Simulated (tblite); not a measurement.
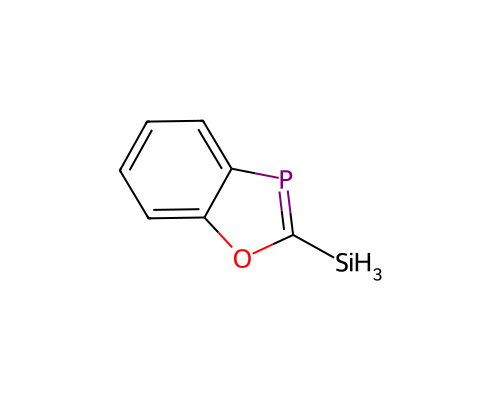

The picture comes from a calculation with tblite.

**Write the SMILES.**

[SiH3]c1oc2ccccc2p1

**Give the formula, hydrogens included.**

C7H7OPSi.

Run time: the GFN2-xTB harmonic vibrations run behind this (17 atoms in its input) took 0.65 s of wall time on one thread of Arm Neoverse V2, with a peak memory of 0.18 GiB. The host was shared with other jobs, which can slow a run.
